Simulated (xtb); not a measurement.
# One shape, several levels: BSiH2ClO (SMILES ClB1O[SiH2]1)

Aim: a comparison of 3 runs (GFN-FF, GFN2-xTB, GFN1-xTB) of BSiH2ClO. 

The calculation is run with xtb 6.7.1.

3 further runs of the same task are left out: 1 that didn't finish, 2 set aside as unsound or not needed.

### 1 The molecule

The species is BSiH2ClO (6 atoms), meant as a singlet with charge 0. As SMILES, `ClB1O[SiH2]1`. Geometry: optimised at GFN2-xTB.

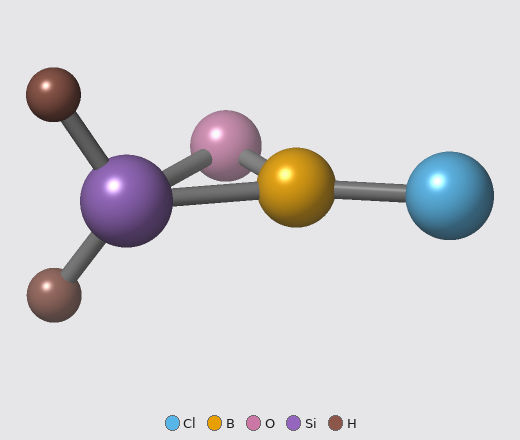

Viewed from a chosen angle; chlorine blue, boron amber, oxygen pink, silicon purple, hydrogen brown.

### 2 Energy and forces at GFN-FF (run 1)

File .CHRG:

```
0
```

File .UHF:

```
0
```

File mol.xyz:

```xyz
6

Cl    -0.11352    -2.69823     0.46996
B     -0.09685    -1.03681     0.14994
O     -1.00989    -0.21023    -0.35223
Si     0.45732     0.76570     0.00971
H      0.81737     1.34575    -1.27665
H     -0.01242     1.76973     0.95296
```

The run is started by

```
$ xtb --grad --gff -- mol.xyz | tee out.txt
```

Log:

```text
* xtb version 6.7.1
[...]
         ::                     SUMMARY                     ::
         :::::::::::::::::::::::::::::::::::::::::::::::::::::
         :: total energy              -0.622072431166 Eh    ::
         :: gradient norm              0.063749924742 Eh/a0 ::
         ::.................................................::
         :: bond energy               -0.623894272051 Eh    ::
         :: angle energy               0.024579866588 Eh    ::
         :: torsion energy             0.000594005952 Eh    ::
         :: repulsion energy           0.024942672528 Eh    ::
         :: electrostat energy        -0.045832651868 Eh    ::
         :: dispersion energy         -0.002466972065 Eh    ::
         :: HB energy                  0.000000000000 Eh    ::
         :: XB energy                  0.000000000000 Eh    ::
         :: bonded atm energy          0.000004919750 Eh    ::
         :: external energy            0.000000000000 Eh    ::
         :: add. restraining           0.000000000000 Eh    ::
         :: total charge              -0.000000000000 e     ::
[...]
molecular dipole:
                 x           y           z       tot (Debye)
 q only:        0.920       0.804       0.189       3.143
           -------------------------------------------------
          | TOTAL ENERGY               -0.622072431166 Eh   |
          | GRADIENT NORM               0.063749924742 Eh/α |
           -------------------------------------------------
########################################################################
[WARNING] Runtime exception occurred
-1- gfnff_setup: Could not read topology file.
########################################################################
[...]
```

Standard error:

```text
normal termination of xtb
```

It took 0.009 s on 1 thread of Arm Neoverse V2, shared host.

### 3 Energy and gradient at GFN2-xTB (run 2)

File start.xyz:

```xyz
6

Cl    -0.113520    -2.698230     0.469960
B     -0.096850    -1.036810     0.149940
O     -1.009890    -0.210230    -0.352230
Si     0.457320     0.765700     0.009710
H      0.817370     1.345750    -1.276650
H     -0.012420     1.769730     0.952960
```

The run is started by

```
$ xtb --grad --json --parallel 1 -- start.xyz > run.log
```

Log:

```text
* xtb version 6.7.1
[...]
          :  # basis functions                  30          :
[...]
          :  # electrons                        22          :
[...]
          :  Hamiltonian                  GFN2-xTB          :
[...]
          :  net charge                          0          :
          :  unpaired electrons                  0          :
[...]
   *** convergence criteria satisfied after 15 iterations ***
[...]
         ::                     SUMMARY                     ::
         :::::::::::::::::::::::::::::::::::::::::::::::::::::
         :: total energy             -12.646780210027 Eh    ::
         :: gradient norm              0.000838340524 Eh/a0 ::
         :: HOMO-LUMO gap              3.518117843373 eV    ::
         ::.................................................::
         :: SCC energy               -12.709593256925 Eh    ::
         :: -> isotropic ES            0.072139978745 Eh    ::
         :: -> anisotropic ES         -0.007856132787 Eh    ::
         :: -> anisotropic XC         -0.005462444092 Eh    ::
         :: -> dispersion             -0.003214142250 Eh    ::
         :: repulsion energy           0.062813046898 Eh    ::
         :: add. restraining           0.000000000000 Eh    ::
         :: total charge               0.000000000000 e     ::
         :::::::::::::::::::::::::::::::::::::::::::::::::::::
[...]
        11        2.0000           -0.3720978             -10.1253 (HOMO)
        12                         -0.2428094              -6.6072 (LUMO)
[...]
          | TOTAL ENERGY              -12.646780210027 Eh   |
          | GRADIENT NORM               0.000838340524 Eh/α |
          | HOMO-LUMO GAP               3.518117843373 eV   |
           -------------------------------------------------
[...]
```

Standard error:

```text
normal termination of xtb
```

Wall time 0.021 s (1 thread of Arm Neoverse V2, shared host).

### 4 The energy at GFN1-xTB (run 3)

File mol.coord:

```
$coord
     -0.214521709668     -5.098915721249      0.888095689529  cl
     -0.183019975170     -1.959286943273      0.283345535126  b
     -1.908415515998     -0.397277123180     -0.665618232877  o
      0.864209551314      1.446963293626      0.018349240670  si
      1.544605442485      2.543098932215     -2.412518857003  h
     -0.023470398468      3.344305014534      1.800833407723  h
$end
```

The run is started by

```
$ xtb mol.coord --sp --gfn1 | tee out.txt
```

Log:

```text
* xtb version 6.7.1
[...]
          :  # basis functions                  32          :
[...]
          :  # electrons                        22          :
[...]
          :  Hamiltonian                  GFN1-xTB          :
[...]
          :  net charge                          0          :
          :  unpaired electrons                  0          :
[...]
   *** convergence criteria satisfied after 11 iterations ***
[...]
         ::                     SUMMARY                     ::
         :::::::::::::::::::::::::::::::::::::::::::::::::::::
         :: total energy             -13.354635959138 Eh    ::
         :: gradient norm              0.062482669727 Eh/a0 ::
         :: HOMO-LUMO gap              3.639746228820 eV    ::
         ::.................................................::
         :: SCC energy               -13.442688302152 Eh    ::
         :: -> electrostatic           0.042611438197 Eh    ::
         :: repulsion energy           0.089810934780 Eh    ::
         :: dispersion energy         -0.001758591765 Eh    ::
         :: halogen bond corr.         0.000000000000 Eh    ::
         :: add. restraining           0.000000000000 Eh    ::
         :: total charge               0.000000000000 e     ::
         :::::::::::::::::::::::::::::::::::::::::::::::::::::
[...]
        11        2.0000           -0.3944914             -10.7347 (HOMO)
        12                         -0.2607332              -7.0949 (LUMO)
[...]
          | TOTAL ENERGY              -13.354635959138 Eh   |
          | GRADIENT NORM               0.062482669727 Eh/α |
          | HOMO-LUMO GAP               3.639746228820 eV   |
           -------------------------------------------------
[...]
```

Standard error:

```text
normal termination of xtb
```

Run time: 0.017 s. Hardware: 1 thread of Arm Neoverse V2, shared host.

### 5 All runs side by side

| run | level | task | energy (Eh) | dipole moment (D) | dispersion energy (kJ/mol) | largest force (eV/Å) | wall time |
| --- | --- | --- | --- | --- | --- | --- | --- |
| 1 | GFN-FF | gradient | -0.622072 | 3.14 | -6.48 | 2.177 | 0.009 s |
| 2 | GFN2-xTB | gradient | -12.646780 | 2.15 | -8.44 | 0.028 | 0.021 s |
| 3 | GFN1-xTB | energy | -13.354636 | 2.68 | -4.62 | – | 0.017 s |

### 6 Outcome

| quantity | value |
| --- | --- |
| run 3: total energy | -13.35464 Eh |
| run 3: dipole moment | 2.68 D |
| run 3: HOMO energy | -10.73 eV |
| run 3: LUMO energy | -7.09 eV |
| run 3: HOMO–LUMO gap | 3.64 eV |
| run 3: dispersion energy | -4.62 kJ/mol |

What this shows: The dipole moment (its size) runs from 2.15 D (GFN2-xTB) to 3.14 D (GFN-FF). Force-field and semi-empirical energies have zeros of their own, so their totals don't compare. All runs together took 0.047 s, the longest 0.021 s.
